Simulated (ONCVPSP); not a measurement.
**Phosphorus: generating and testing an ONCV potential**

Task: generate the file, and judge it by its errors in other configurations, its logarithmic derivatives, its ghosts and its cutoff.

The numbers are computed with ONCVPSP 4.0.1.1 (patched build) (PBEsol, scalar-relativistic, spin-unpolarised reference atom).

**1. The atom and the settings**

The settings as typed:

```
element                 : phosphorus (P, Z = 15)
type                    : optimised norm-conserving Vanderbilt (ONCV)
frozen core             : [Ne]
valence charge          : 5
reference configuration : 3s2 3p3
partial waves           : 3s: rc 1.55 bohr, ncon 4, nbas 9, qcut 4.1 1/bohr, 2 projectors, debl 0.8 Ha; 3p: rc 1.40 bohr, ncon 4, nbas 7, qcut 6.7 1/bohr, 2 projectors, debl 0.4 Ha; d scattering state at 0.04 Ha: rc 1.45 bohr, ncon 3, nbas 6, qcut 7.6 1/bohr, 1 projector
local potential         : polynomial inside 1.40 bohr (lpopt 3, dvloc0 2 Ha)
core correction         : not asked for
```

The nodes and maxima of the atom's own shells, from an earlier all-electron run, set the scale for the radii.

All-electron outer shells of the reference configuration (PBEsol, scalar-relativistic, ld1.x):

```
shell  level (eV)  outermost node (bohr)  outermost maximum (bohr)
   2s     -173.57                   0.14                      0.42
   2p     -124.33                      –                      0.36
   3s      -13.92                   0.66                      1.58
   3p       -5.48                   0.64                      1.83
```

**2. Generating the potential**

The input, P.dat:

```
# ATOM AND REFERENCE CONFIGURATION
# atsym  z   nc   nv     iexc    psfile
  P 15.00    3    2  -116133      upf
#
#   n    l    f
    1    0    2.00
    2    0    2.00
    2    1    6.00
    3    0    2.00
    3    1    3.00
#
# PSEUDOPOTENTIAL AND OPTIMIZATION
# lmax
    2
#
#   l,   rc,      ep,       ncon, nbas, qcut
    0    1.55    0.00    4    9    4.10
    1    1.40    0.00    4    7    6.70
    2    1.45    0.04    3    6    7.60
#
# LOCAL POTENTIAL
# lloc, lpopt,  rc(5),   dvloc0
    4    3    1.40    2.00
#
# VANDERBILT-KLEINMAN-BYLANDER PROJECTORs
# l, nproj, debl
    0    2    0.80
    1    2    0.40
    2    1    1.30
#
# MODEL CORE CHARGE
# icmod, fcfact, rcfact
    0    0.00    0.00
#
# LOG DERIVATIVE ANALYSIS
# epsh1, epsh2, depsh
   -2.00    5.00    0.02
#
# OUTPUT GRID
# rlmax, drl
    6.00    0.01
#
# TEST CONFIGURATIONS
# ncnf
    4
# nvcnf
#   n    l    f
    2
    3    0    2.00
    3    1    2.00
#
    2
    3    0    2.00
    3    1    1.00
#
    2
    3    0    2.00
    3    1    0.00
#
    2
    3    0    1.00
    3    1    3.00
#
```

The run is started by

```
oncvpsp.x < P.dat > P.out
```

Output in P.out (without the consistency checks and plot data):

```text
ONCVPSP  (Optimized Norm-Conservinng Vanderbilt PSeudopotential)
scalar-relativistic version 4.0.1.1, modified

#   n    l    f        energy (Ha)
    1    0    2.00    -7.6448628E+01
    2    0    2.00    -6.3785399E+00
    2    1    6.00    -4.5690766E+00
    3    0    2.00    -5.1144803E-01
    3    1    3.00    -2.0137692E-01

Reference configufation results
  iterations    25
  all-electron total energy (Ha)   -3.41313405D+02

Begin loop to  construct optimized pseudo wave functions
and semi-local pseudopoentials for all angular momenta

   Wellstate for l =  0  n =  4
     eigenvalue =   0.2886
     asymptotic potential =   0.7886
     half-point radius =  5.1642

Calculating optimized projector #   1

 for l=   0

    Fraction of norm inside rc  0.350909
    Optimizing pswf for qcut=   4.10 a_B^-1,  ecut=   8.39 Ha
    Residual kinetic energy error=  2.36D-03 Ha

    Energy error per electron        Cutoff
         Ha          eV             Ha
         0.01000     0.27211        6.27
         0.00100     0.02721       13.50
         0.00010     0.00272       80.82
         0.00001     0.00027       99.91

Calculating optimized projector #   2

 for l=   0

    Fraction of norm inside rc  0.107943
    Optimizing pswf for qcut=   4.10 a_B^-1,  ecut=   8.39 Ha
    Residual kinetic energy error=  1.55D-03 Ha

    Energy error per electron        Cutoff
         Ha          eV             Ha
         0.01000     0.27211        5.62
         0.00100     0.02721        9.33
         0.00010     0.00272       52.90
         0.00001     0.00027      124.79

   Wellstate for l =  1  n =  4
     eigenvalue =   0.1986
     asymptotic potential =   0.6986
     half-point radius =  8.5153

Calculating optimized projector #   1

 for l=   1

    Fraction of norm inside rc  0.152542
    Optimizing pswf for qcut=   6.71 a_B^-1,  ecut=  22.54 Ha
    Residual kinetic energy error=  1.69D-04 Ha

    Energy error per electron        Cutoff
         Ha          eV             Ha
         0.01000     0.27211        3.02
         0.00100     0.02721        4.86
         0.00010     0.00272       36.58
         0.00001     0.00027       74.10

Calculating optimized projector #   2

 for l=   1

    Fraction of norm inside rc  0.050829
    Optimizing pswf for qcut=   6.71 a_B^-1,  ecut=  22.54 Ha
    Residual kinetic energy error=  2.29D-04 Ha

    Energy error per electron        Cutoff
         Ha          eV             Ha
         0.01000     0.27211        2.68
         0.00100     0.02721        8.77
         0.00010     0.00272       35.97
         0.00001     0.00027       99.75

   Wellstate for l =  2  n =  3
     eigenvalue =   0.0400
     asymptotic potential =   0.5400
     half-point radius = 40.3485

Calculating optimized projector #   1

 for l=   2

    Fraction of norm inside rc  0.001343
    Optimizing pswf for qcut=   7.60 a_B^-1,  ecut=  28.88 Ha
    Residual kinetic energy error=  1.76D-07 Ha

    Energy error per electron        Cutoff
         Ha          eV             Ha
         0.01000     0.27211        0.40
         0.00100     0.02721        4.02
         0.00010     0.00272       11.79
         0.00001     0.00027       19.26

Construct Vanderbilt / Kleinmman-Bylander projectors

B matrix Hermiticity error, ll=   0
   1   2    3.1900E-05

  Orthonormal projector coefficients  6.3593E+00  1.6517E+00

B matrix Hermiticity error, ll=   1
   1   2    8.2869E-06

  Orthonormal projector coefficients -2.1122E+01  6.4855E-01

Pseudoatom total energy   -6.391829

Diagnostic tests using Vanderbilt-Kleinman-Bylander pseudopotentials
  1 or more projectors used as specified by nproj input data

   l    rcore       rmatch      e in        delta e   norm test  slope test

   0   1.5539967   1.6011794  -0.5114480  -0.0000032   1.0000316   1.0001472
   0   1.5539967   1.6011794   0.2885520   0.0000029   1.0001125   1.0001125

   1   1.4037327   1.4463531  -0.2013769   0.0000038   1.0000304   1.0000220
   1   1.4037327   1.4463531   0.1986231   0.0000111   1.0001009   1.0001009

   2   1.4550312   1.4992091   0.0400000  -0.0000648   1.0000032   1.0000032

 Testing for bound ghosts
   n   l    E NL Schr. Eq   E Basis Diag.   E Cutoff

   1   0       -0.511451       -0.504006    143.66

       1                       -2.579446    111.56  WARNING - GHOST(-)
   2   1       -0.201373       -0.150423    111.56

 Testing for highly-localized positive-energy ghosts
       l    <radius>/rc     E Basis Diag.   E Cutoff

Test configuration 0

   n   l     f        eae           eps        diff
   1   0  2.0000  -76.44862841
   2   0  2.0000   -6.37853986
   2   1  6.0000   -4.56907659
   3   0  2.0000   -0.51144803   -0.51145120   -3.18D-06
   3   1  3.0000   -0.20137692   -0.20137315    3.77D-06

    Total energies and differences
      AE_ref= -3.41313405D+02  AE_tst= -3.41313405D+02  dif=  0.00D+00
      PS_ref= -6.39182893D+00  PS_tst= -6.39182893D+00  dif= -3.55D-15
      PSP excitation error=  3.55D-15

Test configuration 1

   n   l     f        eae           eps        diff
   1   0  2.0000  -76.84685028
   2   0  2.0000   -6.76886262
   2   1  6.0000   -4.96014388
   3   0  2.0000   -0.85361955   -0.85348907    1.30D-04
   3   1  2.0000   -0.52112793   -0.52103947    8.85D-05

    Total energies and differences
      AE_ref= -3.41313405D+02  AE_tst= -3.40957002D+02  dif=  3.56D-01
      PS_ref= -6.39182893D+00  PS_tst= -6.03542887D+00  dif=  3.56D-01
      PSP excitation error=  3.29D-06

Test configuration 2

   n   l     f        eae           eps        diff
   1   0  2.0000  -77.33751556
   2   0  2.0000   -7.24264896
   2   1  6.0000   -5.43541786
   3   0  2.0000   -1.24568710   -1.24484623    8.41D-04
   3   1  1.0000   -0.89082118   -0.89007537    7.46D-04

    Total energies and differences
      AE_ref= -3.41313405D+02  AE_tst= -3.40254658D+02  dif=  1.06D+00
      PS_ref= -6.39182893D+00  PS_tst= -5.33338518D+00  dif=  1.06D+00
      PSP excitation error=  3.04D-04

Test configuration 3

   n   l     f        eae           eps        diff
   1   0  2.0000  -77.91121725
   2   0  2.0000   -7.78884826
   2   1  6.0000   -5.98397377
   3   0  2.0000   -1.67407012   -1.67109676    2.97D-03

    Total energies and differences
      AE_ref= -3.41313405D+02  AE_tst= -3.39162989D+02  dif=  2.15D+00
      PS_ref= -6.39182893D+00  PS_tst= -4.24332250D+00  dif=  2.15D+00
      PSP excitation error=  1.91D-03

Test configuration 4

   n   l     f        eae           eps        diff
   1   0  2.0000  -76.90217550
   2   0  2.0000   -6.82328011
   2   1  6.0000   -5.01397400
   3   0  1.0000   -0.87891771   -0.87868833    2.29D-04
   3   1  3.0000   -0.54297870   -0.54281264    1.66D-04

    Total energies and differences
      AE_ref= -3.41313405D+02  AE_tst= -3.40622769D+02  dif=  6.91D-01
      PS_ref= -6.39182893D+00  PS_tst= -5.70124667D+00  dif=  6.91D-01
      PSP excitation error=  5.41D-05
```

Run time: 2.7 s. Hardware: 1 thread of Neoverse-V2, shared host.

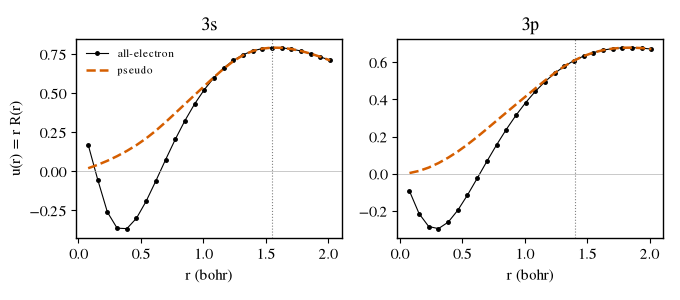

Bound waves of the atom and their pseudo partners (3s, 3p), with the matching radii dotted. The curves join 26 sampled radii.

**3. Transferability, from the output's test configurations**

The tests as a table, with energies relative to 3s2 3p3.

| valence configuration | charge | ΔE all-electron (eV) | error AE − PS (meV) |
| --- | --- | --- | --- |
| 3s2 3p2 | +1 | 9.698 | +0.1 |
| 3s2 3p1 | +2 | 28.810 | +8.3 |
| 3s2 3p0 | +3 | 58.516 | +52 |
| 3s1 3p3 | +1 | 18.793 | +1.5 |

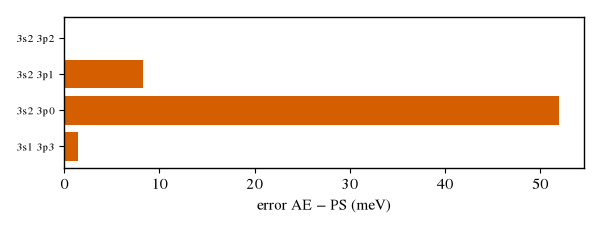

Error of the potential in each test configuration.

**4. Logarithmic derivatives**

Taken from the files of the generation run. The phase is arctan(r·R′/R) of the radial function R, unwrapped, with energies in Ha. A pole is an energy at which the radial function vanishes at the test radius. The pseudo phase is shifted by a multiple of π to meet the all-electron one at the reference energy. Levels narrower than the energy grid can be missing from the poles. The last column is the largest difference on the grid between −0.5 and +0.5 Ha.

| channel | radius (bohr) | reference (Ha) | poles AE | poles PS | window around the reference with phases within 0.05 rad (Ha) | largest difference near zero (rad) |
| --- | --- | --- | --- | --- | --- | --- |
| s | 1.57 | -0.51 | 2.37 | 2.34 | below 4.1 | 0.000 |
| p | 1.42 | -0.20 | 4.01 | 4.22 | the whole range | 0.000 |
| d | 1.47 | 0.04 | 3.27 | 3.52 | below 4.1 | 0.001 |

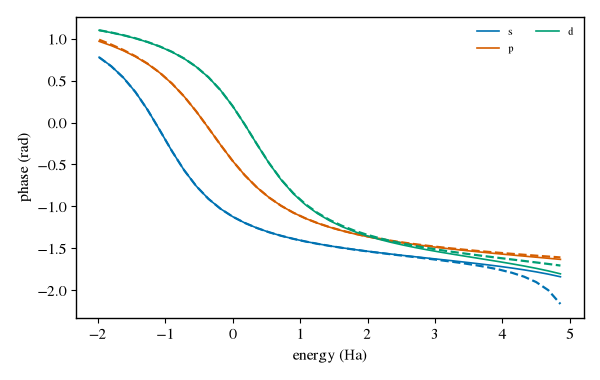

All-electron (solid) and pseudo (dashed) phases against energy.

**5. Convergence and ghost test**

From the same output: the cutoffs (Ha) at which the residual kinetic energy of the hardest occupied pseudo-wave falls to 1 and 0.1 mHa per electron are 14 Ha and 81 Ha.

The program's own ghost test: GHOST(-) flagged for p at -70.2 eV; no localised positive-energy state flagged.

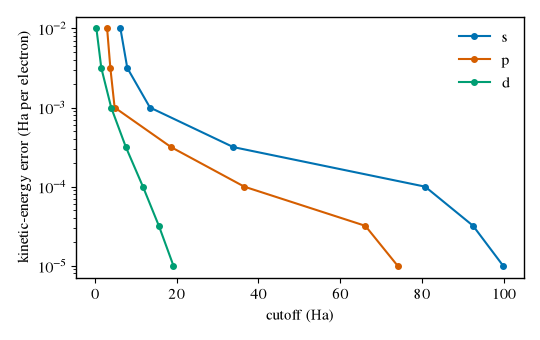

Convergence profile of the first projector's wave in each channel.

**6. Outcome**

| quantity | value |
| --- | --- |
| cutoffs for 1 and 0.1 mHa per electron, occupied waves | 14 Ha and 81 Ha |
| bound ghosts | p at -70.19 eV |
| GHOST(+) flags | none at low energy |
| largest test error (AE − PS) | +52 meV, for 3s2 3p0 |
| largest phase difference near zero energy, channels read | 0.001 rad |

In words: It has a bound ghost (p), a state that the atom doesn't have, and that rules the file out. The worst unpolarised test, 3s2 3p0, is off by 52 meV on 58.5 eV; by total energies transferability rates as fair. That test lies far up in energy; among those under 40 eV, nearer to bonding, the largest error is 8.3 meV. It counts as soft on the atom, with 14 Ha needed at the looser tolerance. The tighter tolerance needs 81 Ha, and converged work needs a cutoff nearer that. At the looser tolerance the 3s wave is the slowest; 3p needs 5 Ha. Near zero energy the phases of the channels with partial waves agree within 0.001 rad. All of this concerns the isolated atom, not yet a solid.
